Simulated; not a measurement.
# AlBrClH2N (SMILES [NH2][Al]([Cl])[Br]): what the fields show

The calculation's input:

```
crystal:
  periodic: [false, false, false]
  atoms:
    - {symbol: N, position_ang: [-0.060198, 1.030306, -0.052287]}
    - {symbol: Al, position_ang: [0.078081, -0.708395, 0.049241]}
    - {symbol: Cl, position_ang: [1.403943, -1.566664, 1.407072]}
    - {symbol: Br, position_ang: [-1.168974, -2.010925, -1.279060]}
    - {symbol: H, position_ang: [0.466841, 1.676676, 0.511361]}
    - {symbol: H, position_ang: [-0.677492, 1.514902, -0.682427]}
basis:
  gaussian: {orbitals: def2-TZVPP}
hamiltonian: {xc: pbe0, dispersion: d4}
output: {orbitals: {seedname: orbitals}}
```

Command:

```sh
dft run in.yaml --threads 2 --pin off --events-out ev --progress --plain --max-ram 32768MiB --backend cpu
```

Geometry: PBE0-D4/def2-TZVP.

Computed with RKS PBE0-D4/def2-TZVPP.

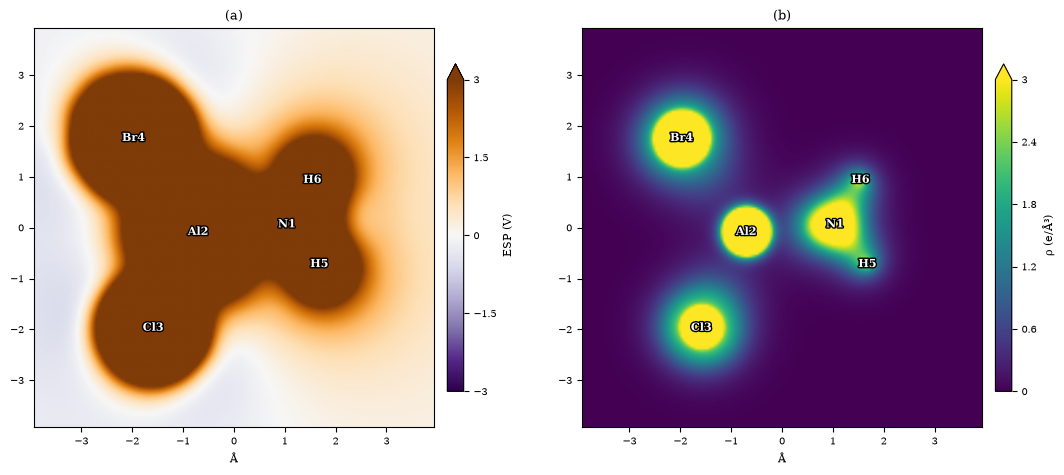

Figure 1. (a) electrostatic potential; (b) electron density on the molecular plane.

**What do the fields say about this system?**

- Atoms in the plane: N, Al, Cl, Br and H.
- Al–N (1.75 Å): ρ at the midpoint is about 0.92 e/Å³.
- Al–Cl (2.08 Å): ρ at the midpoint is about 0.76 e/Å³.
- Al–Br (2.24 Å): the density is about 0.68 e/Å³ at the midpoint.
- N–H (1.01 Å): ρ is about 2.9 e/Å³ halfway.
- In this plane, outside the dense part of the molecule, the potential is most negative (−0.5 V) near Cl3.

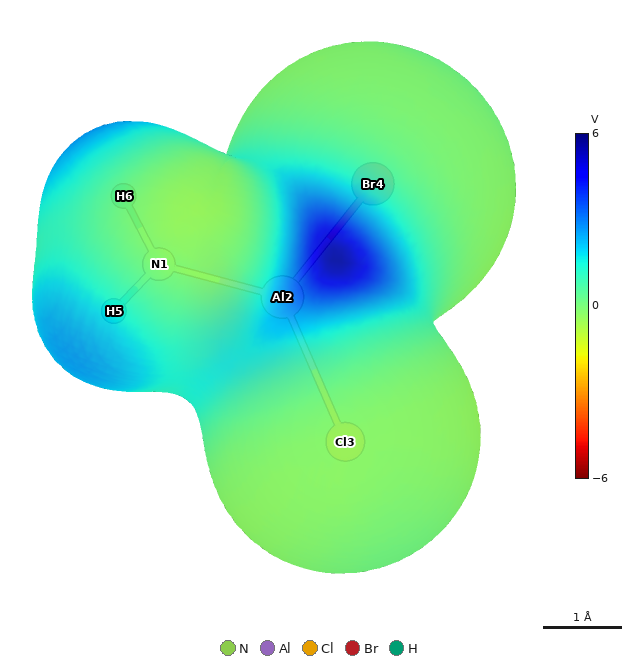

Figure 2. The electrostatic potential painted on the density surface at 0.004 e/bohr³, seen at a tilt; red is negative and blue positive.

**Describe the electrostatic potential map.**

The most negative region (about −0.6 V) lies over N1, the most positive (about +5.0 V) over Al2. Br4 shows a σ-hole: about +0.4 V at the tip opposite its bond, against about −0.2 V on its flanks.

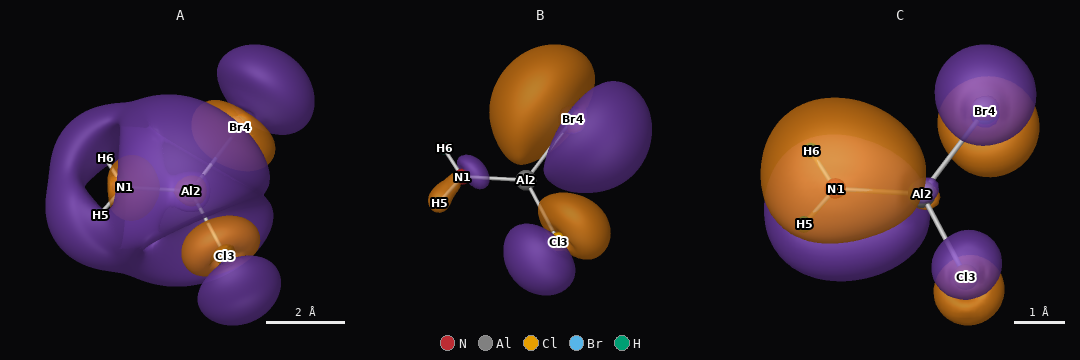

Figure 3. Three frontier orbitals at ±0.05 Å⁻³ᐟ² (orange and purple are the two phases), in no order.

**Which picture is the HOMO−1, the HOMO and the LUMO?**

B is the HOMO−1 (−8.68 eV). By Hirshfeld shares it lies mainly on Br4 (about 85 %) and Cl3 (about 10 %); it is symmetric in the molecular plane (an in-plane orbital: σ, lone-pair or in-plane π type); largely a lone pair of Br4. C is the HOMO (−8.01 eV). It lies mainly on N1 (about 65 %) and Br4 (about 5 %); it changes sign across the molecular plane (π type); π-antibonding (a node) across Al2–Br4. A is the LUMO (−0.70 eV). It lies mainly on Al2 (about 50 %), Br4 (about 20 %), Cl3 (about 15 %) and N1 (about 10 %); it is symmetric in the molecular plane (an in-plane orbital: σ, lone-pair or in-plane π type).

**What is the HOMO–LUMO gap?**

7.31 eV between the orbital energies.

Time and hardware: a run of the PBE0-D4/def2-TZVPP single point behind this (6 atoms in its input) took 2.9 s on 2 threads (processor not recorded). The program was a development build.
